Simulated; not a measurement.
CH3BF2···H2O

The calculation's input:

```
crystal:
  periodic: [false, false, false]
  atoms:
    - {symbol: B, position_ang: [-0.585673, -0.160390, -0.325828]}
    - {symbol: O, position_ang: [0.972574, 1.170607, -0.624171]}
    - {symbol: F, position_ang: [-0.441642, -0.776695, -1.514388]}
    - {symbol: F, position_ang: [-1.543852, 0.785428, -0.301222]}
    - {symbol: H, position_ang: [0.533409, 2.025453, -0.686461]}
    - {symbol: C, position_ang: [-0.127460, -0.861692, 0.993554]}
    - {symbol: H, position_ang: [1.281082, 0.964398, -1.512885]}
    - {symbol: H, position_ang: [-0.038824, -0.156193, 1.821146]}
    - {symbol: H, position_ang: [0.824520, -1.380433, 0.870567]}
    - {symbol: H, position_ang: [-0.874134, -1.610387, 1.279686]}
basis:
  gaussian: {orbitals: def2-TZVPP}
hamiltonian: {xc: pbe0, dispersion: d4}
output: {orbitals: {seedname: orbitals}}
```

Launched as:

```sh
dft run in.yaml --threads 4 --pin off --events-out ev --progress --plain --max-ram 9574MiB
```

The product side of a reaction path; geometry: PBE0-D4/def2-TZVP.

The calculation used RKS PBE0-D4/def2-TZVPP.

> What can the converged electron density and electron localisation function tell about the bonding?

B1···O2 (2.07 Å): the density falls to about 0.28 e/Å³ on the way; the ELF peaks at about 0.90 in the valence shell of O, 0.6 Å from its nucleus, and is about 0.50 at the midpoint.
C–B (1.56 Å): ρ at the midpoint is about 1.5 e/Å³; the ELF peaks at about 1 between the atoms: a covalent bond.
C–H (1.10 Å): ρ at the midpoint is about 1.9 e/Å³; the ELF climbs to about 1 towards the hydrogen, as it does in any bond to H (an ordinary covalent bond to hydrogen).

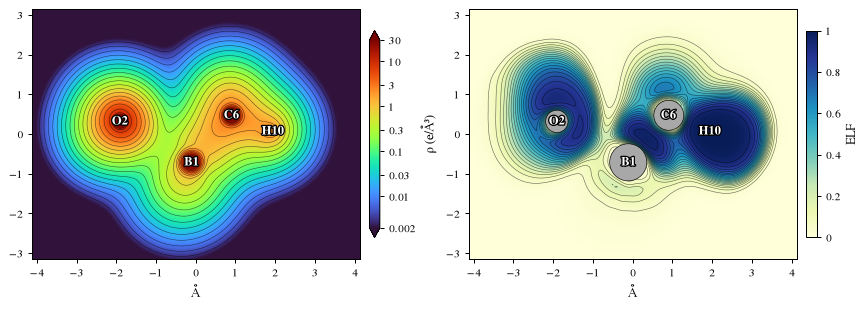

Computed electron density and electron localisation function on the plane of atoms B1, C6 and H10, in this order. Grey discs cover the atomic cores in the ELF map. 

Run time: a run of the PBE0-D4/def2-TZVPP calculation behind this (10 atoms in its input) took 1.9 s (wall time) on 4 threads of Arm Neoverse V1. The host was shared, and the program was a development build.
